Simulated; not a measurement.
The calculation's input:

```
crystal:
  periodic: [false, false, false]
  atoms:
    - {symbol: C, position_ang: [0.860291, -0.311871, 0.286995]}
    - {symbol: F, position_ang: [0.657368, -1.103887, 1.326824]}
    - {symbol: Na, position_ang: [-1.140090, 1.116454, -0.119714]}
    - {symbol: Si, position_ang: [1.433731, 0.531093, -1.041735]}
basis:
  gaussian: {orbitals: def2-TZVPD}
hamiltonian: {xc: pbe0}
output: {forces: true, orbitals: {seedname: orbitals}}
```

Command:

```sh
dft run input.yaml --threads 1 --pin off --max-ram 2610MiB --events-out events.jsonl --progress --plain --runs-dir runs
```

Geometry: B3LYP-D3(BJ)/def2-SVP.

Method: isolated molecule in a Gaussian basis; Kohn-Sham density functional theory, functional PBE0.

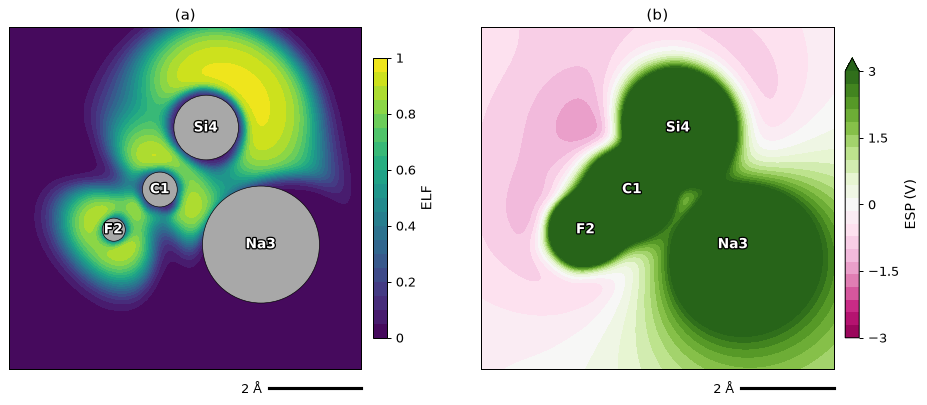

CFNaSi. (a) electron localisation function; (b) electrostatic potential on the molecular plane. Grey discs cover the atomic cores in the ELF map.

Interpret the plot.

The section cuts through C, F, Na and Si sites.
C–F (1.32 Å): the ELF peaks at about 0.85 between the atoms, as expected for a shared but strongly polarised pair.
C–Si (1.67 Å): the ELF peaks at about 0.80 between the atoms; localised, covalent bonding.
C–Na (2.49 Å): the ELF peaks at about 0.90 in the valence shell of C, 0.8 Å from its nucleus, and is about 0.45 at the midpoint.
Na–Si (2.80 Å): the ELF peaks at about 0.55 in the valence shell of Si, 1.2 Å from its nucleus, and is about 0.50 at the midpoint.
The ELF also peaks beside F2, away from the bonds: lone-pair regions.
Outside the dense part of the molecule the potential is most negative (−1.5 V) near C1.

Timing: the run behind this (4 atoms in its input) needed 11 s (wall time) on one thread of Intel Xeon at 2.5 GHz (Skylake/Cascade Lake). The host was shared, and the program was a development build.
